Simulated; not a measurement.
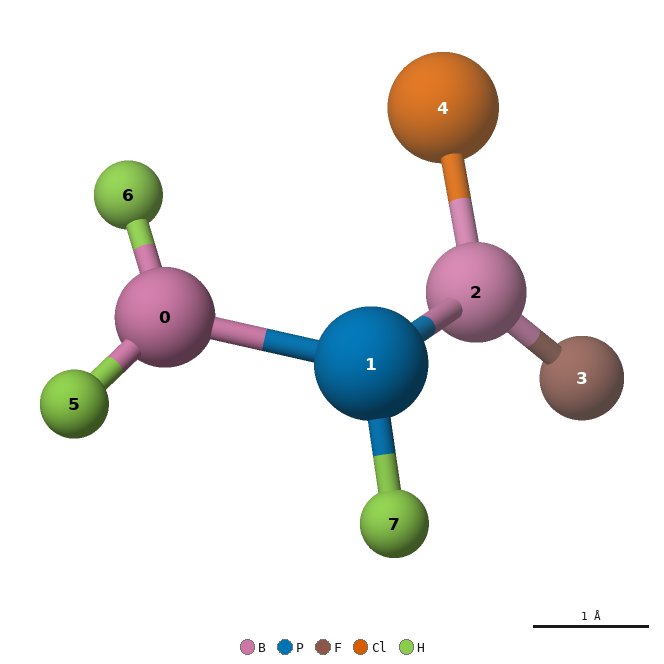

The picture shows the input geometry. Atoms are numbered from 0, in the order of the input.

The calculation was set up as follows.

```yaml
crystal:
  periodic: [false, false, false]
  atoms:
    - {symbol: B, position_ang: [-0.167005, 0.427517, 1.498250]}
    - {symbol: P, position_ang: [0.147156, -0.863836, 0.226399]}
    - {symbol: B, position_ang: [0.347177, -0.109475, -1.490935]}
    - {symbol: F, position_ang: [-0.202150, -0.684807, -2.541044]}
    - {symbol: Cl, position_ang: [1.338355, 1.308846, -1.735222]}
    - {symbol: H, position_ang: [-0.876451, 0.176895, 2.422080]}
    - {symbol: H, position_ang: [0.437695, 1.450276, 1.421949]}
    - {symbol: H, position_ang: [-0.932679, -1.762615, 0.142724]}
basis:
  gaussian: {orbitals: def2-SVP}
hamiltonian: {xc: {name: revPBE}, dispersion: d3bjatm}
md: {timestep: 0.5 fs, n_steps: 20, ensemble: nvt_langevin, temperature: 1500, initial_velocities: maxwell_boltzmann, friction: 0.01, seed: 28}
```

It was started with:

```sh
dft run in.yaml --threads 2 --pin off --events-out ev --progress --plain --max-ram 4352MiB
```

What the program printed (its end):

```
mean field -25915.88558995 eV, -952.3912290125 hartree, gradient 2.5e-5 eV, S^2 0.000000; 1 other end points of the search recorded, 0 dependent functions left out
the calculation of the forces begins
reference -25915.88563195 eV, -952.3912305560 hartree; 27, 27 occupied and 66, 66 virtual orbitals, 1032 factors
md step    20: t =    10.00 fs  T =   786.2 K  F+E_penalty+E_count = -25916.35265904 eV  E_kin = 0.813042 eV  (28 SCF iters, 3 dispersion substeps)
Total energy: -25916.35270105 eV, -952.4083950287 hartree
Atom 0 at    -0.235026     0.578843     1.388001 Å, force    -0.636447    -2.458241     1.689413 eV/Å
Atom 1 at     0.167041    -0.890150     0.186074 Å, force     0.092100     0.424031     1.347088 eV/Å
Atom 2 at     0.291544    -0.242973    -1.492538 Å, force     1.478065     2.554311    -1.837077 eV/Å
Atom 3 at    -0.280518    -0.759877    -2.584495 Å, force     0.340701     0.288677     0.254496 eV/Å
Atom 4 at     1.378671     1.358176    -1.620703 Å, force    -1.180971    -1.676320    -0.281750 eV/Å
Atom 5 at    -0.936949     0.053768     2.357188 Å, force     0.428844     0.883879    -1.180733 eV/Å
Atom 6 at     0.388977     1.577127     1.688382 Å, force    -0.026360     0.029747    -0.761452 eV/Å
Atom 7 at    -0.837153    -1.843178    -0.142187 Å, force    -0.495932    -0.046085     0.770016 eV/Å
Dipole moment:    -0.216536    -0.232744     0.178878 e Å
```

The run converged.

The calculation behind this (8 atoms in its input) took 26 s of wall time on 2 threads of Intel Xeon at 2.8 GHz. The host was shared with other jobs. The program was a development build.
